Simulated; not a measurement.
## SiN3H10F: molecular dynamics (part 2 of 2)

Continued. System: SiN3H10F. Method: RKS PBE0/6-31G. It belongs to a series of runs on one base structure; here: dynamics from the highest image of the converged band.

Geometry of the input (Å):
```
Si -1.0132  -1.0556  -0.1610
N  -0.4074  -0.5090  1.4461
H  -0.6353  -2.4826  -0.4162
H  -2.5147  -0.9719  0.0420
N  -0.7723  0.0240  -1.5373
H  1.5402  0.2678  -0.1796
F  1.4914  -0.8278  -0.4598
H  0.5008  1.0889  0.9329
N  1.2145  1.4549  0.2664
H  -1.0841  -0.3980  2.1893
H  0.4658  -0.9224  1.7510
H  -1.5553  0.4257  -2.0270
H  0.0902  -0.0523  -2.0541
H  1.9362  2.0194  0.6995
H  0.7432  1.9386  -0.4922
```

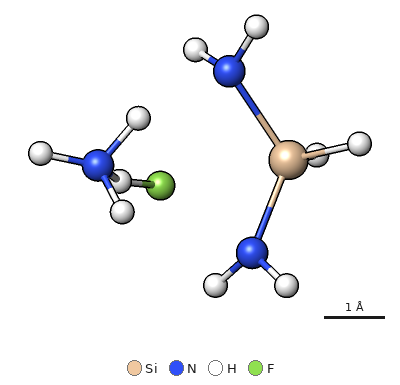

The geometry at step 126 of the log (ball-and-stick view, seen at a tilt).

### Output, continued
```
md step   108: t =    54.00 fs  T =    62.1 K  F+E_penalty+E_count = -15214.62170905 eV  E_kin = 0.104278 eV  conserved = -15214.51743100 eV  (24 SCF iters)
md step   109: t =    54.50 fs  T =    61.5 K  F+E_penalty+E_count = -15214.62083920 eV  E_kin = 0.103389 eV  conserved = -15214.51744989 eV  (24 SCF iters)
md step   110: t =    55.00 fs  T =    57.7 K  F+E_penalty+E_count = -15214.61430167 eV  E_kin = 0.096976 eV  conserved = -15214.51732529 eV  (25 SCF iters)
md step   111: t =    55.50 fs  T =    51.8 K  F+E_penalty+E_count = -15214.60415768 eV  E_kin = 0.087055 eV  conserved = -15214.51710251 eV  (25 SCF iters)
md step   112: t =    56.00 fs  T =    45.9 K  F+E_penalty+E_count = -15214.59396837 eV  E_kin = 0.077089 eV  conserved = -15214.51687957 eV  (25 SCF iters)
md step   113: t =    56.50 fs  T =    41.9 K  F+E_penalty+E_count = -15214.58725045 eV  E_kin = 0.070483 eV  conserved = -15214.51676697 eV  (25 SCF iters)
md step   114: t =    57.00 fs  T =    41.0 K  F+E_penalty+E_count = -15214.58578824 eV  E_kin = 0.068968 eV  conserved = -15214.51682041 eV  (25 SCF iters)
md step   115: t =    57.50 fs  T =    42.7 K  F+E_penalty+E_count = -15214.58880076 eV  E_kin = 0.071801 eV  conserved = -15214.51699958 eV  (24 SCF iters)
md step   116: t =    58.00 fs  T =    45.4 K  F+E_penalty+E_count = -15214.59354531 eV  E_kin = 0.076347 eV  conserved = -15214.51719812 eV  (24 SCF iters)
md step   117: t =    58.50 fs  T =    47.4 K  F+E_penalty+E_count = -15214.59692377 eV  E_kin = 0.079609 eV  conserved = -15214.51731509 eV  (24 SCF iters)
md step   118: t =    59.00 fs  T =    47.5 K  F+E_penalty+E_count = -15214.59704605 eV  E_kin = 0.079742 eV  conserved = -15214.51730412 eV  (25 SCF iters)
md step   119: t =    59.50 fs  T =    45.7 K  F+E_penalty+E_count = -15214.59398554 eV  E_kin = 0.076806 eV  conserved = -15214.51717960 eV  (25 SCF iters)
md step   120: t =    60.00 fs  T =    43.2 K  F+E_penalty+E_count = -15214.58958226 eV  E_kin = 0.072581 eV  conserved = -15214.51700128 eV  (25 SCF iters)
md step   121: t =    60.50 fs  T =    41.5 K  F+E_penalty+E_count = -15214.58651867 eV  E_kin = 0.069669 eV  conserved = -15214.51684984 eV  (25 SCF iters)
md step   122: t =    61.00 fs  T =    41.8 K  F+E_penalty+E_count = -15214.58707412 eV  E_kin = 0.070283 eV  conserved = -15214.51679084 eV  (25 SCF iters)
md step   123: t =    61.50 fs  T =    44.8 K  F+E_penalty+E_count = -15214.59211824 eV  E_kin = 0.075276 eV  conserved = -15214.51684243 eV  (25 SCF iters)
md step   124: t =    62.00 fs  T =    49.9 K  F+E_penalty+E_count = -15214.60082176 eV  E_kin = 0.083848 eV  conserved = -15214.51697327 eV  (25 SCF iters)
md step   125: t =    62.50 fs  T =    55.9 K  F+E_penalty+E_count = -15214.61112561 eV  E_kin = 0.093997 eV  conserved = -15214.51712888 eV  (24 SCF iters)
md step   126: t =    63.00 fs  T =    61.5 K  F+E_penalty+E_count = -15214.62058370 eV  E_kin = 0.103323 eV  conserved = -15214.51726082 eV  (24 SCF iters)
md step   127: t =    63.50 fs  T =    65.3 K  F+E_penalty+E_count = -15214.62714613 eV  E_kin = 0.109810 eV  conserved = -15214.51733573 eV  (24 SCF iters)
md step   128: t =    64.00 fs  T =    66.9 K  F+E_penalty+E_count = -15214.62971148 eV  E_kin = 0.112379 eV  conserved = -15214.51733258 eV  (25 SCF iters)
md step   129: t =    64.50 fs  T =    66.2 K  F+E_penalty+E_count = -15214.62845117 eV  E_kin = 0.111204 eV  conserved = -15214.51724745 eV  (25 SCF iters)
md step   130: t =    65.00 fs  T =    64.1 K  F+E_penalty+E_count = -15214.62482034 eV  E_kin = 0.107710 eV  conserved = -15214.51711058 eV  (25 SCF iters)
md step   131: t =    65.50 fs  T =    61.9 K  F+E_penalty+E_count = -15214.62103777 eV  E_kin = 0.104049 eV  conserved = -15214.51698904 eV  (25 SCF iters)
md step   132: t =    66.00 fs  T =    60.8 K  F+E_penalty+E_count = -15214.61904331 eV  E_kin = 0.102092 eV  conserved = -15214.51695114 eV  (25 SCF iters)
md step   133: t =    66.50 fs  T =    61.0 K  F+E_penalty+E_count = -15214.61947494 eV  E_kin = 0.102461 eV  conserved = -15214.51701415 eV  (24 SCF iters)
md step   134: t =    67.00 fs  T =    62.1 K  F+E_penalty+E_count = -15214.62140991 eV  E_kin = 0.104279 eV  conserved = -15214.51713109 eV  (24 SCF iters)
md step   135: t =    67.50 fs  T =    63.0 K  F+E_penalty+E_count = -15214.62305935 eV  E_kin = 0.105830 eV  conserved = -15214.51722967 eV  (24 SCF iters)
these checks for a lower state are left out or cut short: starts, cluster_reference, orbital_swaps, neighbouring_geometries, increment
1012 factors; integrals over basis functions are off by at most 1.7e-4 eV
mean field -15214.62286231 eV, -559.1270773482 hartree, gradient 5.6e-5 eV, S^2 0.000000; 0 other end points of the search recorded, 0 dependent functions left out
the calculation of the forces begins
reference -15214.62288850 eV, -559.1270783106 hartree; 27, 27 occupied and 42, 42 virtual orbitals, 1012 factors
1012 factors; integrals over basis functions are off by at most 1.7e-4 eV
mean field -15214.62286231 eV, -559.1270773482 hartree, gradient 5.6e-5 eV, S^2 0.000000; 1 other end points of the search recorded, 0 dependent functions left out
the calculation of the forces begins
reference -15214.62288850 eV, -559.1270783106 hartree; 27, 27 occupied and 42, 42 virtual orbitals, 1012 factors
md step   136: t =    68.00 fs  T =    62.8 K  F+E_penalty+E_count = -15214.62286231 eV  E_kin = 0.105603 eV  conserved = -15214.51725931 eV  (25 SCF iters)
```

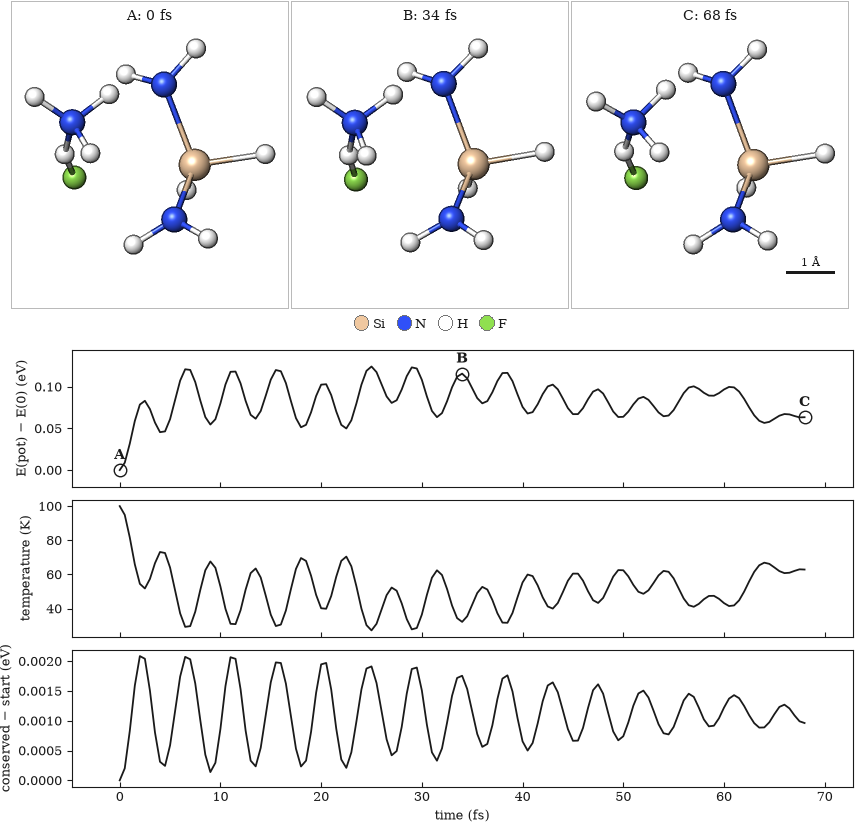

Frames of the molecular dynamics (ball-and-stick, seen at a tilt) above the curves, on which the letters mark them. The trajectory kept here has 137 frames over 68 fs. The temperature starts at 100 K, ranges from 27 to 100 K and averages 51 K over the second half. The potential energy ends 0.063 eV above its first value. The conserved quantity stays within 0.0021 eV. After an unweighted best fit of the last frame on the first, the root-mean-square displacement is 0.08 Å, and H15 has moved furthest (0.21 Å).

```
Total energy: -15214.62288850 eV, -559.1270783106 hartree
Atom 0 at    -0.985613    -1.051723    -0.165596 Å, force    -0.227373     0.158412     0.217256 eV/Å
Atom 1 at    -0.398365    -0.485864     1.456110 Å, force    -0.704362     0.263752    -0.424900 eV/Å
Atom 2 at    -0.625504    -2.494636    -0.361766 Å, force    -0.029313     0.038948    -0.102494 eV/Å
Atom 3 at    -2.511404    -0.952818     0.047543 Å, force     0.351518    -0.046250    -0.076189 eV/Å
Atom 4 at    -0.750015     0.041330    -1.539622 Å, force    -1.134810     0.174071     0.095645 eV/Å
Atom 5 at     1.549346     0.288795    -0.121982 Å, force    -0.135849     0.112742    -0.353179 eV/Å
Atom 6 at     1.452135    -0.829474    -0.469542 Å, force    -0.011926    -0.180912     0.088489 eV/Å
Atom 7 at     0.581049     1.035497     1.038062 Å, force    -0.049265     0.190690    -0.307202 eV/Å
Atom 8 at     1.192714     1.424272     0.270322 Å, force    -0.309550    -0.479908     0.576823 eV/Å
Atom 9 at    -1.105939    -0.424509     2.169495 Å, force    -0.237527     0.149444     0.194286 eV/Å
Atom 10 at     0.421270    -0.936647     1.788630 Å, force     0.933516    -0.506674     0.267700 eV/Å
Atom 11 at    -1.547620     0.401225    -2.067991 Å, force     0.498586    -0.247042     0.353907 eV/Å
Atom 12 at     0.099022    -0.077329    -2.042032 Å, force     0.690750     0.008606    -0.453741 eV/Å
Atom 13 at     1.892808     2.067515     0.591709 Å, force     0.289887     0.375935     0.025160 eV/Å
Atom 14 at     0.571781     1.793958    -0.445692 Å, force     0.075719    -0.011815    -0.101562 eV/Å
Dipole moment:    -0.000006     0.785743     0.309132 e Å
```

### Trajectory as extended XYZ (Å, eV, eV/Å), 7 of the 137 frames kept, from step=0 to step=136
```
15
Properties=species:S:1:pos:R:3:forces:R:3 step=0 time_fs=0.0 energy=-15214.68626 temperature=100.0
Si   -1.0132   -1.0556   -0.1610    0.0035  -0.0018   0.0014
N    -0.4074   -0.5090    1.4461    0.0052   0.0026   0.0012
H    -0.6353   -2.4826   -0.4162   -0.0029  -0.0010  -0.0004
H    -2.5147   -0.9719    0.0420   -0.0017   0.0002   0.0003
N    -0.7723    0.0240   -1.5373    0.0029   0.0012   0.0012
H     1.5402    0.2678   -0.1796    0.0013   0.0055   0.0033
F     1.4914   -0.8278   -0.4598   -0.0054   0.0014   0.0002
H     0.5008    1.0889    0.9329   -0.0066  -0.0002  -0.0050
N     1.2145    1.4549    0.2664    0.0114  -0.0026   0.0054
H    -1.0841   -0.3980    2.1893   -0.0013  -0.0004  -0.0003
H     0.4658   -0.9224    1.7510   -0.0007  -0.0026  -0.0008
H    -1.5553    0.4257   -2.0270    0.0010  -0.0002   0.0003
H     0.0902   -0.0523   -2.0541   -0.0008   0.0002  -0.0041
H     1.9362    2.0194    0.6995   -0.0004   0.0013  -0.0020
H     0.7432    1.9386   -0.4922   -0.0054  -0.0032  -0.0008
15
Properties=species:S:1:pos:R:3:forces:R:3 step=23 time_fs=11.5 energy=-15214.56807 temperature=30.9
Si   -1.0072   -1.0558   -0.1513    0.2845   0.3372  -0.5119
N    -0.4132   -0.5124    1.4735    0.4335  -0.0450  -1.4255
H    -0.6884   -2.4965   -0.4352    0.0516   0.0730   0.1225
H    -2.4921   -0.8955   -0.0453   -0.3531  -0.0744   0.2947
N    -0.7417    0.0250   -1.5405    1.1144  -0.6092   0.4741
H     1.5242    0.2972   -0.2692   -0.0508  -0.0670   0.2006
F     1.4775   -0.8295   -0.4756    0.0394   0.1258   0.0044
H     0.4846    1.0251    0.8906   -0.0450   0.1036  -0.0709
N     1.1939    1.4537    0.2478    1.2637  -0.4163   1.6295
H    -1.0646   -0.4238    2.2067   -0.9179   0.1699   0.9390
H     0.4668   -0.8956    1.7585    0.4897  -0.2759   0.1655
H    -1.4950    0.4553   -2.0131   -0.7915   0.3781  -0.4334
H     0.1246   -0.0695   -2.0629   -0.3156   0.0433   0.2171
H     1.9173    1.9747    0.7761   -0.5275  -0.5033  -0.5327
H     0.7447    2.0311   -0.4124   -0.6754   0.7601  -1.0730
15
Properties=species:S:1:pos:R:3:forces:R:3 step=45 time_fs=22.5 energy=-15214.63636 temperature=70.4
Si   -1.0026   -1.0437   -0.1567   -0.0359  -0.2144   0.4820
N    -0.4115   -0.5205    1.4758   -0.2100   0.2424  -0.4537
H    -0.6804   -2.4934   -0.3606    0.0014   0.0181  -0.0984
H    -2.5088   -0.9134    0.0980    0.1940   0.0258  -0.2280
N    -0.7094    0.0160   -1.5288   -0.9370   0.2905  -0.0402
H     1.4721    0.2951   -0.2165    0.0652   0.0115  -0.1220
F     1.4658   -0.8265   -0.4895    0.0105  -0.0721   0.0903
H     0.4206    1.0645    0.8642    0.1440   0.0742   0.1590
N     1.1760    1.4493    0.2471   -0.0809  -0.0981   0.1242
H    -1.0985   -0.4207    2.2071   -0.1159   0.0394   0.0687
H     0.4453   -0.9376    1.7914    0.4007  -0.1643   0.1136
H    -1.4967    0.4481   -1.9993    0.2725  -0.1041   0.0375
H     0.1406   -0.0721   -2.0494    0.2803  -0.0770  -0.1110
H     1.9354    1.8939    0.7531   -0.1250   0.0896  -0.0054
H     0.7640    2.0442   -0.4649    0.1360  -0.0614  -0.0164
15
Properties=species:S:1:pos:R:3:forces:R:3 step=68 time_fs=34.0 energy=-15214.57056 temperature=32.2
Si   -0.9944   -1.0384   -0.1486   -0.4609  -0.2341   0.0212
N    -0.4050   -0.5216    1.4628   -0.4441   0.0850   1.1145
H    -0.6619   -2.4786   -0.3774   -0.0118  -0.0613  -0.0579
H    -2.5112   -0.9068    0.0717    0.2702  -0.0273  -0.1119
N    -0.7079    0.0166   -1.5228   -0.7462   0.4800  -0.5578
H     1.4504    0.2790   -0.1978    0.0594   0.0382   0.1941
F     1.4555   -0.8265   -0.4997    0.0461  -0.1862   0.0245
H     0.4070    1.1480    0.9102   -0.0487  -0.1564  -0.2033
N     1.1632    1.4394    0.2595   -0.6349   0.5744  -1.4727
H    -1.1371   -0.4005    2.1876    0.8407  -0.1550  -0.6693
H     0.4451   -0.9721    1.8133   -0.3983   0.2829  -0.1663
H    -1.4608    0.4450   -2.0685    0.5042  -0.3772   0.4592
H     0.1717   -0.1165   -1.9905    0.1434   0.0392  -0.1826
H     1.9089    1.9117    0.7208    0.7202   0.4338   0.4540
H     0.8135    1.9954   -0.5557    0.1605  -0.7359   1.1543
15
Properties=species:S:1:pos:R:3:forces:R:3 step=91 time_fs=45.5 energy=-15214.61913 temperature=60.4
Si   -0.9930   -1.0446   -0.1427    0.1770   0.0448  -0.8111
N    -0.4076   -0.5123    1.4666    0.4798  -0.1245   0.4699
H    -0.6645   -2.4756   -0.4353    0.0182  -0.0603   0.1416
H    -2.4837   -0.9089   -0.0281   -0.2941  -0.0237   0.2446
N    -0.7139    0.0288   -1.5340    1.0806  -0.3419   0.2332
H     1.5122    0.2844   -0.1230   -0.0613   0.0503  -0.3682
F     1.4484   -0.8356   -0.5039    0.1077   0.1333   0.3672
H     0.4245    1.0812    0.9057    0.1747   0.0872   0.0290
N     1.1727    1.4452    0.2651    0.2595  -0.2680   0.6081
H    -1.0896   -0.3830    2.2074    0.1044  -0.0479  -0.1375
H     0.4764   -0.9225    1.7956   -0.6061   0.2342  -0.2374
H    -1.4641    0.3825   -2.0822   -0.5400   0.2274  -0.3293
H     0.1848   -0.1015   -2.0069   -0.5841   0.1169   0.2547
H     1.8880    2.0046    0.7375   -0.3667  -0.1385  -0.2851
H     0.7233    1.9065   -0.5155    0.0504   0.1106  -0.1798
15
Properties=species:S:1:pos:R:3:forces:R:3 step=113 time_fs=56.5 energy=-15214.58725 temperature=41.9
Si   -0.9939   -1.0498   -0.1607    0.3732   0.0144   0.4500
N    -0.4089   -0.4977    1.4766    0.5442  -0.0764  -1.2019
H    -0.6587   -2.5019   -0.3673    0.0136   0.1055  -0.0556
H    -2.4877   -0.9489    0.0560   -0.1025   0.0541  -0.1118
N    -0.7178    0.0388   -1.5369    0.0634  -0.2659   0.2308
H     1.5433    0.2895   -0.2264    0.0205  -0.0922   0.4172
F     1.4473   -0.8366   -0.4906    0.0981   0.1852   0.0494
H     0.4966    1.0289    0.9573    0.1681   0.0624  -0.0660
N     1.1862    1.4355    0.2733    1.0222   0.0850   1.1059
H    -1.0614   -0.3887    2.2155   -0.6713   0.0682   0.6236
H     0.4754   -0.8905    1.7613    0.1552  -0.1477   0.1292
H    -1.5186    0.3251   -2.0600   -0.3934   0.3074  -0.3181
H     0.1383   -0.0514   -2.0656   -0.0357  -0.0949   0.1324
H     1.8424    2.1222    0.6883   -0.4572  -0.8306  -0.3548
H     0.6652    1.8404   -0.4649   -0.7984   0.6256  -1.0304
15
Properties=species:S:1:pos:R:3:forces:R:3 step=136 time_fs=68.0 energy=-15214.62286 temperature=62.8
Si   -0.9856   -1.0517   -0.1656   -0.2274   0.1584   0.2173
N    -0.3984   -0.4859    1.4561   -0.7044   0.2638  -0.4249
H    -0.6255   -2.4946   -0.3618   -0.0293   0.0389  -0.1025
H    -2.5114   -0.9528    0.0475    0.3515  -0.0462  -0.0762
N    -0.7500    0.0413   -1.5396   -1.1348   0.1741   0.0956
H     1.5493    0.2888   -0.1220   -0.1358   0.1127  -0.3532
F     1.4521   -0.8295   -0.4695   -0.0119  -0.1809   0.0885
H     0.5810    1.0355    1.0381   -0.0493   0.1907  -0.3072
N     1.1927    1.4243    0.2703   -0.3096  -0.4799   0.5768
H    -1.1059   -0.4245    2.1695   -0.2375   0.1494   0.1943
H     0.4213   -0.9366    1.7886    0.9335  -0.5067   0.2677
H    -1.5476    0.4012   -2.0680    0.4986  -0.2470   0.3539
H     0.0990   -0.0773   -2.0420    0.6908   0.0086  -0.4537
H     1.8928    2.0675    0.5917    0.2899   0.3759   0.0252
H     0.5718    1.7940   -0.4457    0.0757  -0.0118  -0.1016
```

### Summary

```csv
quantity,value
outcome,finished
mean temperature over the second half,51 K
trajectory,"136 steps, 68 fs"
ensemble,nve
temperature in the input,100.0 K
time step,0.5 fs
potential energy (last step),−15214.6229 eV
mean-field energy (last step),−15214.6229 eV
largest force (length of the vector) (last step),1.152 eV/Å
wall time,8.6 min
peak memory,0.27 GiB
```

### Remarks

So short a trajectory is not equilibrated.

Hardware used: one thread of Arm Neoverse V2. The host was shared, and the program was a development build.
